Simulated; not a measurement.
# TlCl seen along its three axes

TlCl, hexagonal, space group P6₃/mmc (No. 194), with a = 5.348 Å and c = 6.305 Å. The picture shows the structure after relaxing cell and atoms with PBEsol.

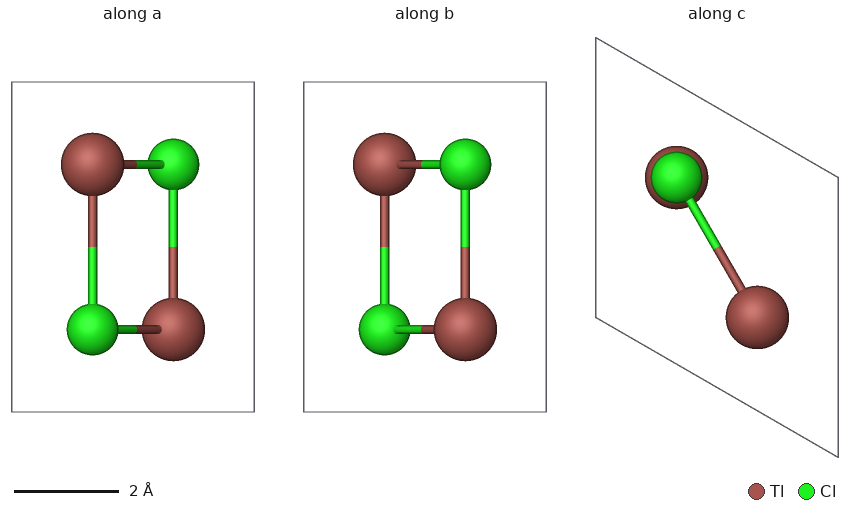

Down c the outline of the cell is a rhombus with angles of 60° and 120°, 5.35 Å on a side. The other two views show the cell's height c = 6.31 Å.

Atoms that lie behind one another merge in such a view: the 4 balls drawn show at 4 places down a, 4 places down b and 2 places down c.

This arrangement was built for the calculation; it isn't taken from a measured crystal.

Run time: 3.7 s on 4 threads of Arm Neoverse V2, shared host (cell relaxation, PBEsol, TlCl, 4 atoms, k-mesh 6×6×4, cutoff 420 eV).
